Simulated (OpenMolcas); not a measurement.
# BAsH4 (SMILES B[AsH2]), step by step

Wanted: the energy (HF/ANO-R2), then the energy (CASSCF(2,2)/ANO-R2), then a single-point energy (MC-PDFT[tOPBE](2,2)/ANO-R2) of BAsH4. 

The results are computed with OpenMolcas 26.06.

1 further run of the same task is left out (for a known fault of the program).

## (1) The molecule

BAsH4: 6 atoms, total charge 0, spin state singlet. SMILES: `B[AsH2]`. Geometry: a GFN2-xTB relaxation, a rough one for these elements and not checked as a minimum.

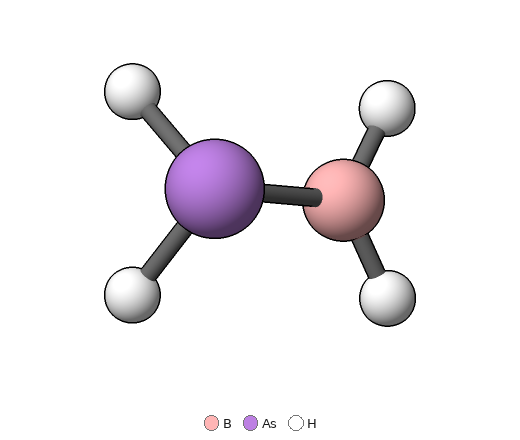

The structure, seen from a chosen angle (boron pink, arsenic purple, hydrogen white).

## (2) The energy at HF/ANO-R2 (sfX2C, RICD fitting) (run 1)

mol.xyz reads:

```xyz
6

B     -0.031970    -0.884410     0.174880
As     0.579370     0.991700     0.253910
H     -0.797110    -1.301140     0.959340
H      0.457050    -1.647340    -0.567880
H      0.571590     1.235290    -1.225060
H     -0.778940     1.605910     0.404800
```

step1.inp reads:

```
* AsBH4 Hartree-Fock

&GATEWAY
  Coord=mol.xyz
  Basis=ANO-R2
  Group=NoSym
  RICD

&SEWARD

&SCF
  PrOrbitals=1
```

Launch:

```
$ export MOLCAS_MEM=1860
$ pymolcas step1.inp > step1.log
```

The log of the run:

```text
--- Start Module: gateway ---
[...]
--- Stop Module: gateway /rc=_RC_ALL_IS_WELL_ ---
[...]
--- Start Module: seward ---
[...]
      Basis functions          160
--- Stop Module: seward /rc=_RC_ALL_IS_WELL_ ---
[...]
--- Start Module: scf ---
[...]
       Convergence after  12 Iterations
[...]
::    Total SCF energy                              -2286.0826354440
[...]
      Total spin, S                                     0.0000000000
[...]
      Total electronic charge=   42.000000
      Total            charge=   -0.000000
[...]
      Dipole Moment (debye):
      Origin of the operator (angstrom)=    0.4725    0.7165    0.2281
                   X= -3.8477E-01               Y= -3.4314E-01               Z= -2.4030E-01           Total=  5.6880E-01
      Quadrupole Moment (debye*angstrom):
[...]
--- Stop Module: scf /rc=_RC_ALL_IS_WELL_ ---
[...]
```

It took 22 s on 1 thread of Intel Xeon 6975P-C (Granite Rapids), shared host; peak memory 0.21 GiB.

## (3) A single-point energy at CASSCF(2,2)/ANO-R2 (sfX2C, RICD fitting) (run 2)

mol.xyz is that of step 2.

step2.input reads:

```
* AsBH4 CASSCF

&gateway
 coord=mol.xyz
 basis=ANO-R2
 group=NoSym
 ricd

&seward

&rasscf
 fileorb=$CurrDir/step1.ScfOrb
 spin=1
 nactel=2 0 0
 inactive=20
 ras2=2
 orblisting=NoCore
```

Launch:

```
$ export MOLCAS_MEM=1860
$ pymolcas step2.input > step2.log
```

The log of the run:

```text
--- Start Module: gateway ---
[...]
--- Stop Module: gateway /rc=_RC_ALL_IS_WELL_ ---
[...]
--- Start Module: seward ---
[...]
      Basis functions          160
--- Stop Module: seward /rc=_RC_ALL_IS_WELL_ ---
[...]
--- Start Module: rasscf ---
[...]
      Number of active orbitals                  2
[...]
      Spin quantum number                      0.0
[...]
      Active orbitals                            2
[...]
      Number of CSFs                             3
[...]
      Number of root(s) required                 1
[...]
      Convergence after 18 iterations
[...]
      printout of CI-coefficients larger than  0.05 for root  1
      energy=   -2286.094487
      conf/sym  11     Coeff  Weight
             1  20   0.99287 0.98580
             3  02  -0.11917 0.01420
      Natural orbitals and occupation numbers for root  1
      sym 1:   1.971598   0.028402
      ************************************************************************************************************************
      *                                                    Final results                                                     *
[...]
::    RASSCF root number  1 Total energy:  -2286.09448719
[...]
      Total electronic charge=   42.000000
      Total            charge=   -0.000000
[...]
      Dipole Moment (debye):
      Origin of the operator (angstrom)=    0.4725    0.7165    0.2281
                   X= -3.3380E-01               Y= -2.1894E-01               Z= -2.2635E-01           Total=  4.5890E-01
      Quadrupole Moment (debye*angstrom):
[...]
--- Stop Module: rasscf /rc=_RC_ALL_IS_WELL_ ---
[...]
```

Run time: 34 s. Hardware: 1 thread of Intel Xeon 6975P-C (Granite Rapids), shared host; peak memory 0.21 GiB.

## (4) A single-point energy at MC-PDFT[tOPBE](2,2)/ANO-R2 (sfX2C, RICD fitting) (run 3)

mol.xyz is that of step 3.

step3.input reads:

```
&GATEWAY
COORD
mol.xyz
BASIS
ANO-R2
GROUP
NoSym
RICD
&SEWARD
GRIDINPUT
Grid=UltraFine
End of Grid
&RASSCF
FILEORB
$CurrDir/step2.RasOrb
SPIN
1
NACTEL
2 0 0
INACTIVE
20
RAS2
2
ORBLISTING
NoCore
&MCPDFT
KSDFT
T:OPBE
```

Launch:

```
$ export MOLCAS_MEM=1860
$ pymolcas step3.input > step3.log
```

The log of the run:

```text
--- Start Module: gateway ---
[...]
--- Stop Module: gateway /rc=_RC_ALL_IS_WELL_ ---
[...]
      Basis functions          160
[...]
--- Start Module: rasscf ---
[...]
      Number of active orbitals                  2
[...]
      Spin quantum number                      0.0
[...]
      Active orbitals                            2
[...]
      Number of CSFs                             3
[...]
      Number of root(s) required                 1
[...]
      Convergence after  4 iterations
[...]
      printout of CI-coefficients larger than  0.05 for root  1
      energy=   -2286.094487
      conf/sym  11     Coeff  Weight
             1  20   0.99287 0.98580
             3  02  -0.11917 0.01420
      Natural orbitals and occupation numbers for root  1
      sym 1:   1.971598   0.028402
      ************************************************************************************************************************
      *                                                    Final results                                                     *
[...]
::    RASSCF root number  1 Total energy:  -2286.09448719
[...]
      Total electronic charge=   42.000000
      Total            charge=   -0.000000
[...]
      Dipole Moment (debye):
      Origin of the operator (angstrom)=    0.4725    0.7165    0.2281
                   X= -3.3380E-01               Y= -2.1896E-01               Z= -2.2634E-01           Total=  4.5891E-01
      Quadrupole Moment (debye*angstrom):
[...]
--- Stop Module: rasscf /rc=_RC_ALL_IS_WELL_ ---
[...]
--- Start Module: mcpdft ---
[...]
 ###    WARNING: Deprecation warning: KSDF should be replaced                ###
 ###    with FUNC keyword                                                    ###
 ###############################################################################
[...]
::    MCPDFT root number  1 Total energy:  -2288.65597650
--- Stop Module: mcpdft /rc=_RC_ALL_IS_WELL_ ---
[...]
```

It took 27 s on 1 thread of Intel Xeon 6975P-C (Granite Rapids), shared host; peak memory 0.21 GiB.

## (5) Results

| quantity | value |
| --- | --- |
| run 1, HF/ANO-R2: total energy | -2286.08264 Eh |
| run 1, HF/ANO-R2: dipole moment | 0.57 D |
| run 1, HF/ANO-R2: HOMO energy | -9.95 eV |
| run 1, HF/ANO-R2: LUMO energy | 1.44 eV |
| run 1, HF/ANO-R2: HOMO–LUMO gap | 11.39 eV |
| run 2, CASSCF(2,2)/ANO-R2: total energy | -2286.09449 Eh |
| run 2, CASSCF(2,2)/ANO-R2: dipole moment (CASSCF density) | 0.46 D |
| run 3, MC-PDFT[tOPBE](2,2)/ANO-R2: total energy | -2288.65598 Eh |
| run 3, MC-PDFT[tOPBE](2,2)/ANO-R2: dipole moment (CASSCF density) | 0.46 D |

Mulliken charges (run 1, HF/ANO-R2) run from -0.19 on B1 to +0.11 on H4. Mulliken charges (run 2, CASSCF(2,2)/ANO-R2) run from -0.20 on B1 to +0.11 on H4.
